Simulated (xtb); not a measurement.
# C7H10 (3-(cis-ethylidene)-1-cyclopentene): GFN0-xTB

What is the energy change on altering one bond length of C7H10 (3-(cis-ethylidene)-1-cyclopentene) at GFN0-xTB? 

The results are computed with xtb 6.7.1.

7 further runs of the same task are left out: 7 set aside as unsound or not needed.

## 1. The system as given

The species is C7H10 (17 atoms), meant as a singlet with charge 0. As SMILES, `C/C=C1\C=CCC1`. Geometry: relaxed at GFN2-xTB.

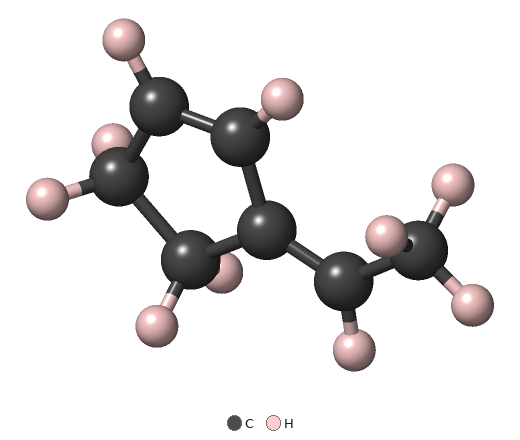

The structure, seen from a chosen angle (carbon dark grey, hydrogen pink).

## 2. Energy and gradient at GFN0-xTB

struc.xyz

```xyz
17

C      1.93079    -1.77989    -0.41949
C      0.59833    -1.46620     0.18982
C     -0.01002    -0.28276     0.10808
C      0.47251     0.90796    -0.56618
C     -0.39532     1.91133    -0.45416
C     -1.61057     1.52408     0.32938
C     -1.35373     0.05672     0.71445
H      1.89708    -1.66894    -1.50346
H      2.69886    -1.10498    -0.04187
H      2.22756    -2.79963    -0.18959
H      0.11231    -2.26913     0.72741
H      1.41471     0.94444    -1.08361
H     -0.28290     2.90164    -0.86200
H     -2.51376     1.63728    -0.27547
H     -1.72764     2.16481     1.20690
H     -1.32846    -0.07425     1.79735
H     -2.12976    -0.60249     0.32245
```

Started as:

```console
xtb struc.xyz --gfn 0 --json -u 0 --grad --parallel 1 > out.txt
```

Output, cut to the lines that bear on the results:

```text
* xtb version 6.7.1
[...]
          :  # basis functions                  48          :
[...]
          :  # electrons                        38          :
[...]
 Zeroth order Hamiltonian       ...        0 min,  0.001 sec ( 16.126%)
[...]
         ::                     SUMMARY                     ::
         :::::::::::::::::::::::::::::::::::::::::::::::::::::
         :: total energy             -20.295953479052 Eh    ::
         :: gradient norm              0.018108118054 Eh/a0 ::
         :: HOMO-LUMO gap              3.336657768901 eV    ::
         ::.................................................::
         :: H0 energy                -20.639717142782 Eh    ::
         :: repulsion energy           0.366619735454 Eh    ::
         :: electrostat energy        -0.017362975215 Eh    ::
         :: -> Gsolv                   0.000000000000 Eh    ::
         ::    -> Gsasa                0.000000000000 Eh    ::
         ::    -> Gshift               0.000000000000 Eh    ::
         :: dispersion energy         -0.005493096509 Eh    ::
         :: short-range corr.          0.000000000000 Eh    ::
         :: add. restraining           0.000000000000 Eh    ::
         :: total charge               0.000000000000 e     ::
         :::::::::::::::::::::::::::::::::::::::::::::::::::::
[...]
        19        2.0000           -0.4088993             -11.1267 (HOMO)
        20                         -0.2862794              -7.7901 (LUMO)
[...]
     #   Z          covCN         q      C6AA      α(0)
     1   6 C        3.754    -0.297    29.841     7.883
     2   6 C        2.890    -0.167    34.085     9.541
     3   6 C        3.008     0.065    27.951     8.646
     4   6 C        2.941    -0.114    32.551     9.328
     5   6 C        2.958    -0.144    33.376     9.446
     6   6 C        3.843    -0.088    24.791     7.170
     7   6 C        3.839    -0.143    26.000     7.343
     8   1 H        0.925     0.111     1.692     2.034
     9   1 H        0.925     0.111     1.691     2.033
    10   1 H        0.925     0.103     1.755     2.072
    11   1 H        0.925     0.103     1.754     2.071
    12   1 H        0.926     0.092     1.860     2.133
    13   1 H        0.926     0.094     1.842     2.122
    14   1 H        0.924     0.065     2.136     2.286
[...]
     #   Z sym  total        # sym  WBO       # sym  WBO       # sym  WBO
 ---------------------------------------------------------------------------
     1   6 C    3.979 --     2 C    1.026    10 H    0.985     9 H    0.970
                             8 H    0.969
     2   6 C    3.981 --     3 C    1.808     1 C    1.026    11 H    0.971
                             5 C    0.124
     3   6 C    3.975 --     2 C    1.808     4 C    1.104     7 C    0.996
     4   6 C    3.988 --     5 C    1.842     3 C    1.104    12 H    0.969
     5   6 C    3.985 --     4 C    1.842     6 C    1.024    13 H    0.973
                             2 C    0.124
     6   6 C    3.990 --     5 C    1.024     7 C    1.007    15 H    0.964
                            14 H    0.963
     7   6 C    3.990 --     6 C    1.007     3 C    0.996    17 H    0.968
                            16 H    0.968
     8   1 H    0.985 --     1 C    0.969
[...]
          | TOTAL ENERGY              -20.295953479052 Eh   |
          | GRADIENT NORM               0.018108118054 Eh/α |
          | HOMO-LUMO GAP               3.336657768901 eV   |
           -------------------------------------------------
[...]
```

Standard error:

```text
normal termination of xtb
```

Wall time 0.042 s (1 thread of Intel Xeon Platinum 8375C at 2.90GHz (Ice Lake), shared host).

## 3. The distorted shape

coord

```
$coord angs
     2.6533390    -1.8704500     0.0643880  C
     1.3208790    -1.5567600     0.6736980  C
     0.7125290    -0.3733200     0.5919580  C
     1.1950590     0.8174000    -0.0823020  C
     0.3272290     1.8207700     0.0297180  C
    -0.8880210     1.4335200     0.8132580  C
    -0.6311810    -0.0338400     1.1983280  C
     2.6196290    -1.7595000    -1.0195820  H
     3.4214090    -1.1955400     0.4420080  H
     2.9501090    -2.8901900     0.2942880  H
     0.8348590    -2.3596900     1.2112880  H
     2.1372590     0.8538800    -0.5997320  H
     0.4396490     2.8110800    -0.3781220  H
    -2.5137600     1.6372800    -0.2754700  H
    -1.0050910     2.0742500     1.6907780  H
    -0.6059110    -0.1648100     2.2812280  H
    -1.4072110    -0.6930500     0.8063280  H
$end
```

Started as:

```console
xtb coord --json --grad --gfn 0 > out.txt
```

Output, cut to the lines that bear on the results:

```text
* xtb version 6.7.1
[...]
          :  # basis functions                  48          :
[...]
          :  # electrons                        38          :
[...]
 Zeroth order Hamiltonian       ...        0 min,  0.000 sec ( 10.338%)
[...]
         ::                     SUMMARY                     ::
         :::::::::::::::::::::::::::::::::::::::::::::::::::::
         :: total energy             -20.199040967239 Eh    ::
         :: gradient norm              0.065154812299 Eh/a0 ::
         :: HOMO-LUMO gap              1.975219727136 eV    ::
         ::.................................................::
         :: H0 energy                -20.523500319027 Eh    ::
         :: repulsion energy           0.348075892132 Eh    ::
         :: electrostat energy        -0.017839769798 Eh    ::
         :: -> Gsolv                   0.000000000000 Eh    ::
         ::    -> Gsasa                0.000000000000 Eh    ::
         ::    -> Gshift               0.000000000000 Eh    ::
         :: dispersion energy         -0.005776770546 Eh    ::
         :: short-range corr.          0.000000000000 Eh    ::
         :: add. restraining           0.000000000000 Eh    ::
         :: total charge               0.000000000000 e     ::
         :::::::::::::::::::::::::::::::::::::::::::::::::::::
[...]
        19        2.0000           -0.4134990             -11.2519 (HOMO)
        20                         -0.3409110              -9.2767 (LUMO)
[...]
          | TOTAL ENERGY              -20.199040967239 Eh   |
          | GRADIENT NORM               0.065154812299 Eh/α |
          | HOMO-LUMO GAP               1.975219727136 eV   |
           -------------------------------------------------
[...]
```

Standard error:

```text
normal termination of xtb
```

It took 0.038 s on 1 thread of Intel Xeon Platinum 8375C at 2.90GHz (Ice Lake), shared host.

## 4. Summary of results

At GFN0-xTB:

| quantity | value |
| --- | --- |
| first shape: total energy | -20.29595 Eh |
| first shape: dipole moment | 0.62 D |
| first shape: HOMO energy | -11.13 eV |
| first shape: LUMO energy | -7.79 eV |
| first shape: HOMO–LUMO gap | 3.34 eV |
| first shape: dispersion energy | -14.42 kJ/mol |
| first shape: largest force on an atom | 0.575 eV/Å |
| first shape: mean polarisability (D4 model) | 80.9 bohr³ |
| distorted shape: total energy | -20.19904 Eh |
| distorted shape: dipole moment | 6.20 D |
| distorted shape: HOMO energy | -11.25 eV |
| distorted shape: LUMO energy | -9.28 eV |
| distorted shape: HOMO–LUMO gap | 1.98 eV |
| distorted shape: dispersion energy | -15.17 kJ/mol |
| distorted shape: largest force on an atom | 2.203 eV/Å |
| distorted shape: mean polarisability (D4 model) | 85.4 bohr³ |
| energy change with the C6–H14 bond stretched from 1.093 to 1.967 Å | 2.637 eV |

In words: With the C6–H14 bond stretched from 1.093 to 1.967 Å the energy rises by 2.64 eV (254 kJ/mol). The first shape isn't relaxed at this level, so the change isn't measured from a minimum. The largest force (first shape) is 0.58 eV/Å: the shape isn't a stationary point for this species at this level.
